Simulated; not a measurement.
## Electronic structure of AlH5O4 in real space

```yaml
atoms:
  - { symbol: Al, position_ang: [-0.4537, -0.1313, 0.3051] }
  - { symbol: H, position_ang: [-1.0558, 1.5160, 0.1324] }
  - { symbol: O, position_ang: [1.1390, -0.1685, 0.9098] }
  - { symbol: O, position_ang: [-1.7461, -1.1151, 0.7419] }
  - { symbol: H, position_ang: [-0.5722, 1.3101, -0.7535] }
  - { symbol: O, position_ang: [-0.0818, 0.3509, -1.4328] }
  - { symbol: O, position_ang: [1.3003, 0.4374, -1.7749] }
  - { symbol: H, position_ang: [1.4478, -0.4370, 1.7704] }
  - { symbol: H, position_ang: [-1.7125, -2.0272, 1.0193] }
  - { symbol: H, position_ang: [1.7350, 0.2646, -0.9177] }
```

A transition-state structure; geometry: PBE0-D4/def2-TZVP.

Theory: RKS PBE0-D4/def2-TZVPP.

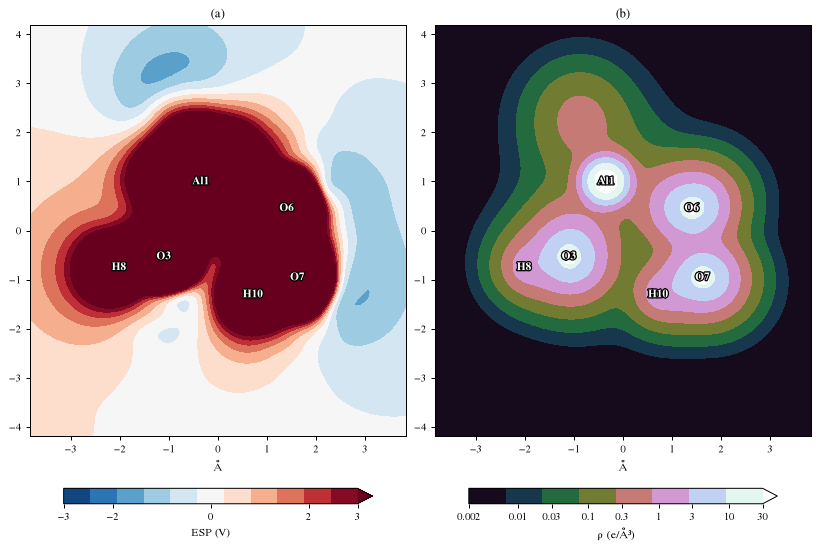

Figure 1. (a) molecular electrostatic potential; (b) electron density on the plane of atoms O6, O7 and H10.

### Describe what can be read from this map.

- The section cuts through Al, O and H sites.
- O–O (1.43 Å): the density is about 2 e/Å³ at the midpoint.
- Al–O (1.70 Å): ρ at the midpoint is about 0.87 e/Å³.
- O–H (0.95 Å): the density is about 3.9 e/Å³ at the midpoint.
- Al–O (1.84 Å): ρ is about 0.68 e/Å³ halfway.
- In this plane, outside the dense part of the molecule, the potential is most negative (−1.5 V) near O4, which lies off the plane.

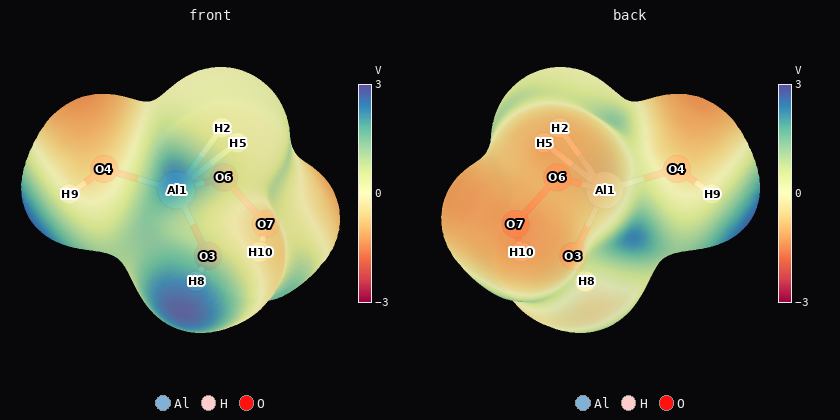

Figure 2. The electrostatic potential painted on the density surface at 0.002 e/bohr³, seen from the front and from behind; the colour scale runs from red (negative) to blue (positive).

### Where is the surface potential most negative and most positive?

The most negative region (about −1.4 V) lies over O4 and O7, the most positive (about +2.8 V) over H8.

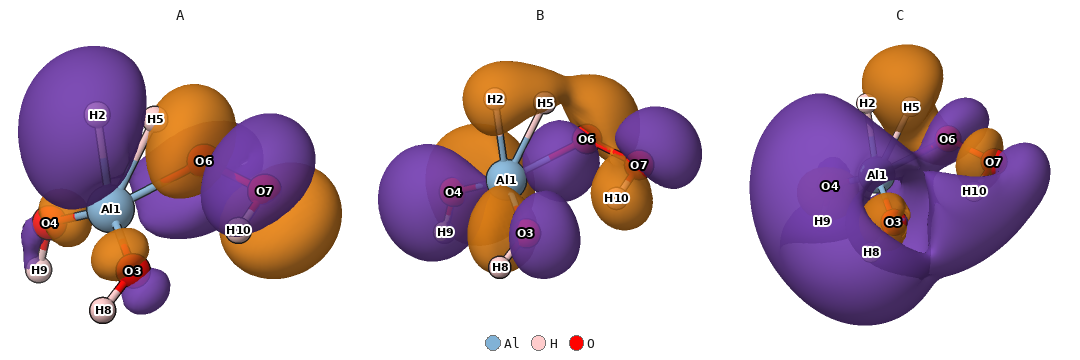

Figure 3. Three frontier orbitals at ±0.06 Å⁻³ᐟ² (orange and purple are the two phases), in no order.

### Which picture is the HOMO−1, the HOMO and the LUMO?

B is the HOMO−1 (−9.19 eV). By Hirshfeld shares it lies mainly on O4 (about 50 %), O6 (about 15 %), O7 (about 10 %) and O3 (about 10 %). A is the HOMO (−7.71 eV). It lies mainly on O7 (about 40 %), O6 (about 30 %) and H2 (about 10 %); π-antibonding (π*) across O7–O6. C is the LUMO (−0.28 eV). It lies mainly on Al1 (about 35 %), H8 (about 10 %), O3 (about 10 %), O7 (about 10 %), O6 (about 10 %) and O4 (about 5 %).

### What is the HOMO–LUMO gap?

7.43 eV between the orbital energies.

The PBE0-D4/def2-TZVPP run behind this (10 atoms in its input) needed 2.6 s on 4 threads of Arm Neoverse V1. The command was `dft run in.yaml --threads 4 --pin off --events-out ev --progress --plain --max-ram 9574MiB`. The host was shared with other jobs. The program was a development build.
